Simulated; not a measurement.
**Ligand exchange: InH2F + SnH3(SH) → InH2(SH) + SnH3F**

Species: InH2F `[F][InH2]`, singlet; SnH3(SH), singlet; InH2(SH), singlet; SnH3F `[F][SnH3]`, singlet. The partners trade F for SH: In–F and Sn–SH bonds give way to In–SH and Sn–F.

Shapes, held fixed at every level: PBE0-D4/def2-TZVP. Programs: an electronic-structure code. The zero-point and thermal change to 298 K, harmonic and unscaled (PBE0-D4/def2-TZVP), is +0.5 kJ/mol.

```
             level                    kind  ΔH(298 K) (kJ/mol)  less CCSD(T)/def2-TZVPP core time (sum over the molecules)
 PBE-D4/def2-TZVPP                     GGA               -16.9                     +2.9                              8.6 s
PBE0-D4/def2-TZVPP           global hybrid               -18.7                     +1.1                              8.2 s
wB97M-V/def2-TZVPP  range-separated hybrid               -19.4                     +0.4                               29 s
 B2PLYP/def2-TZVPP           double hybrid               -19.6                     +0.2                               15 s
  CCSD(T)/def2-SVP   coupled cluster or CI               -19.7                     +0.1                              6.6 s
     CCSD/def2-SVP   coupled cluster or CI               -19.3                     +0.5                                  –
   CCSD/def2-TZVPP   coupled cluster or CI               -20.2                     -0.4                                  –
CCSD(T)/def2-TZVPP   coupled cluster or CI               -19.8                      0.0                               58 s
```

The highest level, CCSD(T)/def2-TZVPP, gives ΔH(298 K) = -19.8 kJ/mol; the levels span -20.2 to -16.9. The column of differences is taken from that level and isn't an error. No measured value is set beside it here. For atoms past krypton def2 sets carry core potentials with scalar relativity. Correlated rows may include outer-core shells of In, Sn, which these sets cover unevenly. Core time is wall time times threads, on shared x86 and Arm servers, and rough.

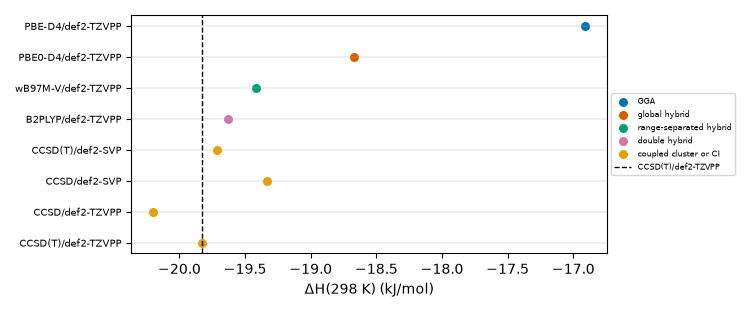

The values of the table, level by level.

Cost: 28 timed runs behind this (inputs of 4 to 6 atoms) needed 0.7 to 27 s of wall time each (median 1.8 s), on 2 threads (processor not recorded). Of these: CCSD(T)/def2-SVP single point (4 runs), 0.7 to 0.95 s each; PBE-D4/def2-TZVPP single point (4 runs), 0.9 to 1.5 s each; PBE0-D4/def2-TZVPP single point (4 runs), 0.85 to 1.4 s each; wB97M-V/def2-TZVPP single point (4 runs), 2.9 to 4.3 s each; CCSD(T)/def2-TZVPP single point (4 runs), 5.5 to 9 s each; PBE0-D4/def2-TZVP vibrational analysis (4 runs), 18 to 27 s each. Each time covers all that its run computed. The program was a development build.
